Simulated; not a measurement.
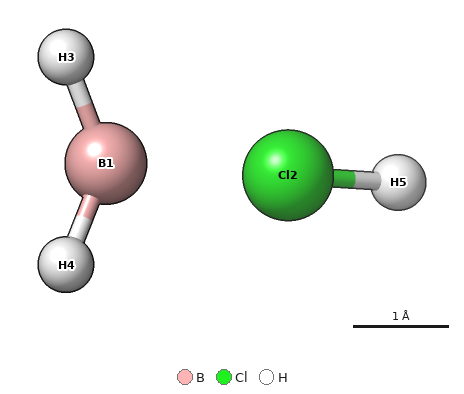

*The structure as given in the input (ball-and-stick view, seen at a tilt; atoms are numbered from 1 in the order of the input).*

Bond lengths as drawn: B–H 1.21 Å and Cl–H 1.41 Å.

Molecular dynamics, with input and output: BH3Cl (part 1 of 5)

- system: BH3Cl, multiplicity 2
- method: UKS PBE/def2-SVP

It belongs to a series of runs on one base structure; here: dynamics from the highest image of the converged band. Figures and captions count atoms from 1; the log counts them from 0 in places.

## What the program printed
```
Engine: dft, aarch64-unknown-linux-gnu
Functional definition: PBE
  parameter kappa = 0.804
  parameter beta = 0.06672455060314922
  exchange = pbe_x(kappa = kappa, mu = beta*pi^2/3)
  correlation = pbe_c(beta = beta)
523 factors; their error is unknown
mean field evaluation 1: about -13232.2886 eV, gradient 9.8e0 eV
mean field evaluation 2: about -13231.9063 eV, gradient 1.2e1 eV
mean field evaluation 4: about -13233.1788 eV, gradient 5.8e-1 eV
mean field evaluation 8: about -13233.1812 eV, gradient 1.2e-2 eV
mean field evaluation 16: about -13233.1606 eV, gradient 4.8e-5 eV
mean field evaluation 32: about -13231.9070 eV, gradient 6.0e0 eV
mean field -13233.16060803 eV, -486.3096825868 hartree, gradient 2.5e-5 eV, S^2 0.756247; 4 other end points of the search recorded, 0 dependent functions left out
the calculation of the forces begins
reference -13233.16064043 eV, -486.3096837773 hartree; 13, 12 occupied and 34, 35 virtual orbitals, 523 factors
md step     0: t =     0.00 fs  T =   300.0 K  F+E_penalty+E_count = -13233.16060803 eV  E_kin = 0.116334 eV  conserved = -13233.04427403 eV  (82 SCF iters)
these checks for a lower state are left out or cut short: starts, cluster_reference, orbital_swaps, neighbouring_geometries, increment
523 factors; their error is unknown
mean field -13233.15927681 eV, -486.3096336654 hartree, gradient 1.4e-5 eV, S^2 0.756234; 0 other end points of the search recorded, 0 dependent functions left out
the calculation of the forces begins
reference -13233.15930911 eV, -486.3096348524 hartree; 13, 12 occupied and 34, 35 virtual orbitals, 523 factors
md step     1: t =     0.50 fs  T =   296.6 K  F+E_penalty+E_count = -13233.15927681 eV  E_kin = 0.115025 eV  conserved = -13233.04425139 eV  (32 SCF iters)
[... from here on the SCF iterations and repeated set-up lines of each step are left out, up to the last step ...]
md step     2: t =     1.00 fs  T =   286.9 K  F+E_penalty+E_count = -13233.15543327 eV  E_kin = 0.111236 eV  conserved = -13233.04419699 eV  (32 SCF iters)
md step     3: t =     1.50 fs  T =   272.8 K  F+E_penalty+E_count = -13233.14990889 eV  E_kin = 0.105786 eV  conserved = -13233.04412310 eV  (32 SCF iters)
md step     4: t =     2.00 fs  T =   257.3 K  F+E_penalty+E_count = -13233.14383465 eV  E_kin = 0.099786 eV  conserved = -13233.04404900 eV  (29 SCF iters)
md step     5: t =     2.50 fs  T =   243.3 K  F+E_penalty+E_count = -13233.13834568 eV  E_kin = 0.094351 eV  conserved = -13233.04399446 eV  (29 SCF iters)
md step     6: t =     3.00 fs  T =   232.9 K  F+E_penalty+E_count = -13233.13427606 eV  E_kin = 0.090303 eV  conserved = -13233.04397355 eV  (28 SCF iters)
md step     7: t =     3.50 fs  T =   226.8 K  F+E_penalty+E_count = -13233.13194310 eV  E_kin = 0.087954 eV  conserved = -13233.04398946 eV  (29 SCF iters)
md step     8: t =     4.00 fs  T =   224.5 K  F+E_penalty+E_count = -13233.13109742 eV  E_kin = 0.087064 eV  conserved = -13233.04403367 eV  (32 SCF iters)
md step     9: t =     4.50 fs  T =   224.3 K  F+E_penalty+E_count = -13233.13105306 eV  E_kin = 0.086964 eV  conserved = -13233.04408934 eV  (34 SCF iters)
md step    10: t =     5.00 fs  T =   223.9 K  F+E_penalty+E_count = -13233.13094590 eV  E_kin = 0.086808 eV  conserved = -13233.04413742 eV  (31 SCF iters)
md step    11: t =     5.50 fs  T =   221.4 K  F+E_penalty+E_count = -13233.13002802 eV  E_kin = 0.085865 eV  conserved = -13233.04416266 eV  (31 SCF iters)
md step    12: t =     6.00 fs  T =   216.0 K  F+E_penalty+E_count = -13233.12790646 eV  E_kin = 0.083749 eV  conserved = -13233.04415733 eV  (31 SCF iters)
md step    13: t =     6.50 fs  T =   207.7 K  F+E_penalty+E_count = -13233.12466612 eV  E_kin = 0.080544 eV  conserved = -13233.04412236 eV  (31 SCF iters)
md step    14: t =     7.00 fs  T =   198.0 K  F+E_penalty+E_count = -13233.12085879 eV  E_kin = 0.076793 eV  conserved = -13233.04406605 eV  (31 SCF iters)
md step    15: t =     7.50 fs  T =   189.2 K  F+E_penalty+E_count = -13233.11737462 eV  E_kin = 0.073373 eV  conserved = -13233.04400167 eV  (29 SCF iters)
md step    16: t =     8.00 fs  T =   183.8 K  F+E_penalty+E_count = -13233.11523425 eV  E_kin = 0.071290 eV  conserved = -13233.04394428 eV  (33 SCF iters)
md step    17: t =     8.50 fs  T =   184.2 K  F+E_penalty+E_count = -13233.11535099 eV  E_kin = 0.071443 eV  conserved = -13233.04390755 eV  (32 SCF iters)
md step    18: t =     9.00 fs  T =   191.9 K  F+E_penalty+E_count = -13233.11831585 eV  E_kin = 0.074415 eV  conserved = -13233.04390059 eV  (31 SCF iters)
md step    19: t =     9.50 fs  T =   207.1 K  F+E_penalty+E_count = -13233.12425400 eV  E_kin = 0.080328 eV  conserved = -13233.04392571 eV  (31 SCF iters)
md step    20: t =    10.00 fs  T =   229.0 K  F+E_penalty+E_count = -13233.13278767 eV  E_kin = 0.088810 eV  conserved = -13233.04397787 eV  (31 SCF iters)
md step    21: t =    10.50 fs  T =   255.5 K  F+E_penalty+E_count = -13233.14311690 eV  E_kin = 0.099071 eV  conserved = -13233.04404541 eV  (31 SCF iters)
md step    22: t =    11.00 fs  T =   283.9 K  F+E_penalty+E_count = -13233.15420310 eV  E_kin = 0.110090 eV  conserved = -13233.04411274 eV  (31 SCF iters)
md step    23: t =    11.50 fs  T =   311.6 K  F+E_penalty+E_count = -13233.16501444 eV  E_kin = 0.120851 eV  conserved = -13233.04416384 eV  (30 SCF iters)
md step    24: t =    12.00 fs  T =   336.8 K  F+E_penalty+E_count = -13233.17477660 eV  E_kin = 0.130590 eV  conserved = -13233.04418617 eV  (30 SCF iters)
md step    25: t =    12.50 fs  T =   358.4 K  F+E_penalty+E_count = -13233.18316722 eV  E_kin = 0.138993 eV  conserved = -13233.04417421 eV  (30 SCF iters)
md step    26: t =    13.00 fs  T =   377.2 K  F+E_penalty+E_count = -13233.19039943 eV  E_kin = 0.146268 eV  conserved = -13233.04413164 eV  (30 SCF iters)
md step    27: t =    13.50 fs  T =   394.8 K  F+E_penalty+E_count = -13233.19716041 eV  E_kin = 0.153089 eV  conserved = -13233.04407179 eV  (30 SCF iters)
md step    28: t =    14.00 fs  T =   413.6 K  F+E_penalty+E_count = -13233.20440415 eV  E_kin = 0.160390 eV  conserved = -13233.04401395 eV  (30 SCF iters)
md step    29: t =    14.50 fs  T =   436.0 K  F+E_penalty+E_count = -13233.21304711 eV  E_kin = 0.169068 eV  conserved = -13233.04397889 eV  (30 SCF iters)
md step    30: t =    15.00 fs  T =   463.3 K  F+E_penalty+E_count = -13233.22365127 eV  E_kin = 0.179670 eV  conserved = -13233.04398108 eV  (29 SCF iters)
md step    31: t =    15.50 fs  T =   495.6 K  F+E_penalty+E_count = -13233.23620268 eV  E_kin = 0.192179 eV  conserved = -13233.04402362 eV  (29 SCF iters)
md step    32: t =    16.00 fs  T =   531.1 K  F+E_penalty+E_count = -13233.25006457 eV  E_kin = 0.205968 eV  conserved = -13233.04409699 eV  (27 SCF iters)
md step    33: t =    16.50 fs  T =   567.2 K  F+E_penalty+E_count = -13233.26412415 eV  E_kin = 0.219942 eV  conserved = -13233.04418243 eV  (27 SCF iters)
md step    34: t =    17.00 fs  T =   600.4 K  F+E_penalty+E_count = -13233.27708043 eV  E_kin = 0.232822 eV  conserved = -13233.04425859 eV  (27 SCF iters)
md step    35: t =    17.50 fs  T =   627.8 K  F+E_penalty+E_count = -13233.28777427 eV  E_kin = 0.243466 eV  conserved = -13233.04430790 eV  (27 SCF iters)
md step    36: t =    18.00 fs  T =   647.6 K  F+E_penalty+E_count = -13233.29546063 eV  E_kin = 0.251139 eV  conserved = -13233.04432150 eV  (27 SCF iters)
md step    37: t =    18.50 fs  T =   659.3 K  F+E_penalty+E_count = -13233.29995414 eV  E_kin = 0.255655 eV  conserved = -13233.04429931 eV  (27 SCF iters)
md step    38: t =    19.00 fs  T =   663.7 K  F+E_penalty+E_count = -13233.30163214 eV  E_kin = 0.257383 eV  conserved = -13233.04424900 eV  (27 SCF iters)
md step    39: t =    19.50 fs  T =   663.1 K  F+E_penalty+E_count = -13233.30131528 eV  E_kin = 0.257132 eV  conserved = -13233.04418313 eV  (28 SCF iters)
md step    40: t =    20.00 fs  T =   660.1 K  F+E_penalty+E_count = -13233.30007043 eV  E_kin = 0.255954 eV  conserved = -13233.04411606 eV  (28 SCF iters)
md step    41: t =    20.50 fs  T =   657.4 K  F+E_penalty+E_count = -13233.29898566 eV  E_kin = 0.254925 eV  conserved = -13233.04406057 eV  (28 SCF iters)
md step    42: t =    21.00 fs  T =   657.4 K  F+E_penalty+E_count = -13233.29896471 eV  E_kin = 0.254939 eV  conserved = -13233.04402606 eV  (28 SCF iters)
md step    43: t =    21.50 fs  T =   661.6 K  F+E_penalty+E_count = -13233.30057494 eV  E_kin = 0.256558 eV  conserved = -13233.04401712 eV  (28 SCF iters)
md step    44: t =    22.00 fs  T =   670.3 K  F+E_penalty+E_count = -13233.30397187 eV  E_kin = 0.259939 eV  conserved = -13233.04403306 eV  (27 SCF iters)
md step    45: t =    22.50 fs  T =   683.0 K  F+E_penalty+E_count = -13233.30890798 eV  E_kin = 0.264840 eV  conserved = -13233.04406834 eV  (27 SCF iters)
md step    46: t =    23.00 fs  T =   698.1 K  F+E_penalty+E_count = -13233.31481974 eV  E_kin = 0.270706 eV  conserved = -13233.04411394 eV  (27 SCF iters)
md step    47: t =    23.50 fs  T =   713.8 K  F+E_penalty+E_count = -13233.32097395 eV  E_kin = 0.276816 eV  conserved = -13233.04415831 eV  (27 SCF iters)
md step    48: t =    24.00 fs  T =   728.4 K  F+E_penalty+E_count = -13233.32664938 eV  E_kin = 0.282459 eV  conserved = -13233.04418997 eV  (27 SCF iters)
md step    49: t =    24.50 fs  T =   740.4 K  F+E_penalty+E_count = -13233.33132039 eV  E_kin = 0.287121 eV  conserved = -13233.04419950 eV  (27 SCF iters)
md step    50: t =    25.00 fs  T =   749.5 K  F+E_penalty+E_count = -13233.33480892 eV  E_kin = 0.290627 eV  conserved = -13233.04418157 eV  (27 SCF iters)
md step    51: t =    25.50 fs  T =   756.2 K  F+E_penalty+E_count = -13233.33736919 eV  E_kin = 0.293232 eV  conserved = -13233.04413707 eV  (27 SCF iters)
md step    52: t =    26.00 fs  T =   762.3 K  F+E_penalty+E_count = -13233.33967351 eV  E_kin = 0.295599 eV  conserved = -13233.04407425 eV  (27 SCF iters)
md step    53: t =    26.50 fs  T =   770.2 K  F+E_penalty+E_count = -13233.34268380 eV  E_kin = 0.298676 eV  conserved = -13233.04400791 eV  (27 SCF iters)
md step    54: t =    27.00 fs  T =   782.6 K  F+E_penalty+E_count = -13233.34742224 eV  E_kin = 0.303466 eV  conserved = -13233.04395619 eV  (27 SCF iters)
md step    55: t =    27.50 fs  T =   801.4 K  F+E_penalty+E_count = -13233.35469165 eV  E_kin = 0.310756 eV  conserved = -13233.04393551 eV  (27 SCF iters)
md step    56: t =    28.00 fs  T =   827.5 K  F+E_penalty+E_count = -13233.36482561 eV  E_kin = 0.320871 eV  conserved = -13233.04395472 eV  (27 SCF iters)
md step    57: t =    28.50 fs  T =   860.1 K  F+E_penalty+E_count = -13233.37755373 eV  E_kin = 0.333542 eV  conserved = -13233.04401160 eV  (28 SCF iters)
md step    58: t =    29.00 fs  T =   897.3 K  F+E_penalty+E_count = -13233.39203636 eV  E_kin = 0.347943 eV  conserved = -13233.04409316 eV  (28 SCF iters)
md step    59: t =    29.50 fs  T =   935.8 K  F+E_penalty+E_count = -13233.40706413 eV  E_kin = 0.362885 eV  conserved = -13233.04417962 eV  (28 SCF iters)
md step    60: t =    30.00 fs  T =   972.5 K  F+E_penalty+E_count = -13233.42135937 eV  E_kin = 0.377108 eV  conserved = -13233.04425096 eV  (28 SCF iters)
md step    61: t =    30.50 fs  T =  1004.7 K  F+E_penalty+E_count = -13233.43388234 eV  E_kin = 0.389590 eV  conserved = -13233.04429266 eV  (27 SCF iters)
md step    62: t =    31.00 fs  T =  1030.9 K  F+E_penalty+E_count = -13233.44405409 eV  E_kin = 0.399755 eV  conserved = -13233.04429893 eV  (27 SCF iters)
md step    63: t =    31.50 fs  T =  1051.0 K  F+E_penalty+E_count = -13233.45184497 eV  E_kin = 0.407572 eV  conserved = -13233.04427299 eV  (27 SCF iters)
md step    64: t =    32.00 fs  T =  1066.3 K  F+E_penalty+E_count = -13233.45772280 eV  E_kin = 0.413498 eV  conserved = -13233.04422513 eV  (27 SCF iters)
md step    65: t =    32.50 fs  T =  1078.8 K  F+E_penalty+E_count = -13233.46249024 eV  E_kin = 0.418321 eV  conserved = -13233.04416904 eV  (27 SCF iters)
md step    66: t =    33.00 fs  T =  1090.7 K  F+E_penalty+E_count = -13233.46706387 eV  E_kin = 0.422944 eV  conserved = -13233.04411950 eV  (27 SCF iters)
md step    67: t =    33.50 fs  T =  1104.1 K  F+E_penalty+E_count = -13233.47224580 eV  E_kin = 0.428158 eV  conserved = -13233.04408770 eV  (27 SCF iters)
md step    68: t =    34.00 fs  T =  1120.4 K  F+E_penalty+E_count = -13233.47854096 eV  E_kin = 0.434460 eV  conserved = -13233.04408055 eV  (27 SCF iters)
md step    69: t =    34.50 fs  T =  1139.7 K  F+E_penalty+E_count = -13233.48604736 eV  E_kin = 0.441948 eV  conserved = -13233.04409907 eV  (27 SCF iters)
md step    70: t =    35.00 fs  T =  1161.2 K  F+E_penalty+E_count = -13233.49443724 eV  E_kin = 0.450298 eV  conserved = -13233.04413905 eV  (27 SCF iters)
md step    71: t =    35.50 fs  T =  1183.2 K  F+E_penalty+E_count = -13233.50302483 eV  E_kin = 0.458833 eV  conserved = -13233.04419192 eV  (27 SCF iters)
md step    72: t =    36.00 fs  T =  1203.4 K  F+E_penalty+E_count = -13233.51090482 eV  E_kin = 0.466658 eV  conserved = -13233.04424654 eV  (27 SCF iters)
md step    73: t =    36.50 fs  T =  1219.4 K  F+E_penalty+E_count = -13233.51713433 eV  E_kin = 0.472844 eV  conserved = -13233.04429081 eV  (28 SCF iters)
md step    74: t =    37.00 fs  T =  1229.1 K  F+E_penalty+E_count = -13233.52092858 eV  E_kin = 0.476615 eV  conserved = -13233.04431404 eV  (28 SCF iters)
md step    75: t =    37.50 fs  T =  1231.4 K  F+E_penalty+E_count = -13233.52183726 eV  E_kin = 0.477529 eV  conserved = -13233.04430868 eV  (27 SCF iters)
md step    76: t =    38.00 fs  T =  1226.5 K  F+E_penalty+E_count = -13233.51986823 eV  E_kin = 0.475596 eV  conserved = -13233.04427271 eV  (27 SCF iters)
md step    77: t =    38.50 fs  T =  1215.4 K  F+E_penalty+E_count = -13233.51552300 eV  E_kin = 0.471312 eV  conserved = -13233.04421130 eV  (28 SCF iters)
md step    78: t =    39.00 fs  T =  1200.6 K  F+E_penalty+E_count = -13233.50971828 eV  E_kin = 0.465581 eV  conserved = -13233.04413698 eV  (27 SCF iters)
md step    79: t =    39.50 fs  T =  1185.0 K  F+E_penalty+E_count = -13233.50359167 eV  E_kin = 0.459524 eV  conserved = -13233.04406772 eV  (27 SCF iters)
md step    80: t =    40.00 fs  T =  1171.3 K  F+E_penalty+E_count = -13233.49822255 eV  E_kin = 0.454200 eV  conserved = -13233.04402256 eV  (27 SCF iters)
md step    81: t =    40.50 fs  T =  1161.3 K  F+E_penalty+E_count = -13233.49433898 eV  E_kin = 0.450324 eV  conserved = -13233.04401505 eV  (27 SCF iters)
md step    82: t =    41.00 fs  T =  1155.5 K  F+E_penalty+E_count = -13233.49210948 eV  E_kin = 0.448062 eV  conserved = -13233.04404741 eV  (27 SCF iters)
md step    83: t =    41.50 fs  T =  1152.7 K  F+E_penalty+E_count = -13233.49110601 eV  E_kin = 0.446997 eV  conserved = -13233.04410888 eV  (27 SCF iters)
md step    84: t =    42.00 fs  T =  1150.9 K  F+E_penalty+E_count = -13233.49046382 eV  E_kin = 0.446285 eV  conserved = -13233.04417911 eV  (25 SCF iters)
md step    85: t =    42.50 fs  T =  1147.4 K  F+E_penalty+E_count = -13233.48918847 eV  E_kin = 0.444953 eV  conserved = -13233.04423503 eV  (25 SCF iters)
md step    86: t =    43.00 fs  T =  1140.5 K  F+E_penalty+E_count = -13233.48650553 eV  E_kin = 0.442247 eV  conserved = -13233.04425855 eV  (25 SCF iters)
md step    87: t =    43.50 fs  T =  1129.2 K  F+E_penalty+E_count = -13233.48213334 eV  E_kin = 0.437891 eV  conserved = -13233.04424256 eV  (25 SCF iters)
md step    88: t =    44.00 fs  T =  1114.5 K  F+E_penalty+E_count = -13233.47639021 eV  E_kin = 0.432198 eV  conserved = -13233.04419235 eV  (25 SCF iters)
md step    89: t =    44.50 fs  T =  1098.5 K  F+E_penalty+E_count = -13233.47011115 eV  E_kin = 0.425988 eV  conserved = -13233.04412290 eV  (26 SCF iters)
md step    90: t =    45.00 fs  T =  1084.0 K  F+E_penalty+E_count = -13233.46441316 eV  E_kin = 0.420359 eV  conserved = -13233.04405386 eV  (25 SCF iters)
md step    91: t =    45.50 fs  T =  1073.8 K  F+E_penalty+E_count = -13233.46038753 eV  E_kin = 0.416384 eV  conserved = -13233.04400370 eV  (25 SCF iters)
md step    92: t =    46.00 fs  T =  1069.7 K  F+E_penalty+E_count = -13233.45881053 eV  E_kin = 0.414826 eV  conserved = -13233.04398450 eV  (25 SCF iters)
md step    93: t =    46.50 fs  T =  1072.7 K  F+E_penalty+E_count = -13233.45995255 eV  E_kin = 0.415953 eV  conserved = -13233.04399917 eV  (26 SCF iters)
md step    94: t =    47.00 fs  T =  1081.8 K  F+E_penalty+E_count = -13233.46353031 eV  E_kin = 0.419489 eV  conserved = -13233.04404166 eV  (25 SCF iters)
md step    95: t =    47.50 fs  T =  1095.2 K  F+E_penalty+E_count = -13233.46879982 eV  E_kin = 0.424700 eV  conserved = -13233.04409952 eV  (25 SCF iters)
md step    96: t =    48.00 fs  T =  1110.4 K  F+E_penalty+E_count = -13233.47474882 eV  E_kin = 0.430590 eV  conserved = -13233.04415878 eV  (27 SCF iters)
md step    97: t =    48.50 fs  T =  1124.7 K  F+E_penalty+E_count = -13233.48032478 eV  E_kin = 0.436118 eV  conserved = -13233.04420650 eV  (26 SCF iters)
md step    98: t =    49.00 fs  T =  1135.7 K  F+E_penalty+E_count = -13233.48464872 eV  E_kin = 0.440416 eV  conserved = -13233.04423296 eV  (26 SCF iters)
md step    99: t =    49.50 fs  T =  1142.3 K  F+E_penalty+E_count = -13233.48717824 eV  E_kin = 0.442945 eV  conserved = -13233.04423336 eV  (27 SCF iters)
md step   100: t =    50.00 fs  T =  1143.9 K  F+E_penalty+E_count = -13233.48779174 eV  E_kin = 0.443583 eV  conserved = -13233.04420897 eV  (25 SCF iters)
md step   101: t =    50.50 fs  T =  1141.4 K  F+E_penalty+E_count = -13233.48677879 eV  E_kin = 0.442612 eV  conserved = -13233.04416642 eV  (25 SCF iters)
md step   102: t =    51.00 fs  T =  1136.3 K  F+E_penalty+E_count = -13233.48474282 eV  E_kin = 0.440626 eV  conserved = -13233.04411641 eV  (25 SCF iters)
md step   103: t =    51.50 fs  T =  1130.4 K  F+E_penalty+E_count = -13233.48243407 eV  E_kin = 0.438362 eV  conserved = -13233.04407240 eV  (28 SCF iters)
md step   104: t =    52.00 fs  T =  1125.6 K  F+E_penalty+E_count = -13233.48053918 eV  E_kin = 0.436492 eV  conserved = -13233.04404757 eV  (27 SCF iters)
md step   105: t =    52.50 fs  T =  1122.9 K  F+E_penalty+E_count = -13233.47947510 eV  E_kin = 0.435424 eV  conserved = -13233.04405095 eV  (25 SCF iters)
md step   106: t =    53.00 fs  T =  1122.2 K  F+E_penalty+E_count = -13233.47924571 eV  E_kin = 0.435161 eV  conserved = -13233.04408459 eV  (25 SCF iters)
md step   107: t =    53.50 fs  T =  1122.5 K  F+E_penalty+E_count = -13233.47940593 eV  E_kin = 0.435264 eV  conserved = -13233.04414227 eV  (24 SCF iters)
md step   108: t =    54.00 fs  T =  1121.6 K  F+E_penalty+E_count = -13233.47915495 eV  E_kin = 0.434945 eV  conserved = -13233.04421017 eV  (24 SCF iters)
md step   109: t =    54.50 fs  T =  1117.3 K  F+E_penalty+E_count = -13233.47754498 eV  E_kin = 0.433274 eV  conserved = -13233.04427070 eV  (25 SCF iters)
md step   110: t =    55.00 fs  T =  1107.4 K  F+E_penalty+E_count = -13233.47374647 eV  E_kin = 0.429438 eV  conserved = -13233.04430815 eV  (25 SCF iters)
md step   111: t =    55.50 fs  T =  1090.8 K  F+E_penalty+E_count = -13233.46728630 eV  E_kin = 0.422973 eV  conserved = -13233.04431291 eV  (25 SCF iters)
md step   112: t =    56.00 fs  T =  1067.4 K  F+E_penalty+E_count = -13233.45818845 eV  E_kin = 0.413903 eV  conserved = -13233.04428514 eV  (27 SCF iters)
md step   113: t =    56.50 fs  T =  1038.6 K  F+E_penalty+E_count = -13233.44697228 eV  E_kin = 0.402739 eV  conserved = -13233.04423354 eV  (28 SCF iters)
md step   114: t =    57.00 fs  T =  1006.6 K  F+E_penalty+E_count = -13233.43451445 eV  E_kin = 0.390341 eV  conserved = -13233.04417308 eV  (27 SCF iters)
md step   115: t =    57.50 fs  T =   974.0 K  F+E_penalty+E_count = -13233.42181590 eV  E_kin = 0.377696 eV  conserved = -13233.04412007 eV  (27 SCF iters)
md step   116: t =    58.00 fs  T =   942.9 K  F+E_penalty+E_count = -13233.40974475 eV  E_kin = 0.365657 eV  conserved = -13233.04408777 eV  (28 SCF iters)
md step   117: t =    58.50 fs  T =   914.8 K  F+E_penalty+E_count = -13233.39882717 eV  E_kin = 0.354744 eV  conserved = -13233.04408309 eV  (28 SCF iters)
md step   118: t =    59.00 fs  T =   889.8 K  F+E_penalty+E_count = -13233.38913898 eV  E_kin = 0.345034 eV  conserved = -13233.04410485 eV  (27 SCF iters)
md step   119: t =    59.50 fs  T =   866.9 K  F+E_penalty+E_count = -13233.38032031 eV  E_kin = 0.336175 eV  conserved = -13233.04414540 eV  (28 SCF iters)
md step   120: t =    60.00 fs  T =   844.6 K  F+E_penalty+E_count = -13233.37169503 eV  E_kin = 0.327502 eV  conserved = -13233.04419334 eV  (28 SCF iters)
md step   121: t =    60.50 fs  T =   820.6 K  F+E_penalty+E_count = -13233.36245188 eV  E_kin = 0.318215 eV  conserved = -13233.04423671 eV  (28 SCF iters)
md step   122: t =    61.00 fs  T =   793.2 K  F+E_penalty+E_count = -13233.35183695 eV  E_kin = 0.307571 eV  conserved = -13233.04426558 eV  (28 SCF iters)
md step   123: t =    61.50 fs  T =   760.9 K  F+E_penalty+E_count = -13233.33931622 eV  E_kin = 0.295043 eV  conserved = -13233.04427332 eV  (27 SCF iters)
```

The PBE/def2-SVP dynamics run behind this (5 atoms in its input) took 3.9 min of wall time on one thread of Arm Neoverse V1, with a peak memory of 0.099 GiB. Launch command: `dft run input.yaml --threads 1 --pin off --max-ram 2048MiB --backend cpu --events-out ev --progress --plain --runs-dir out`. The host was shared, and the program was a development build.
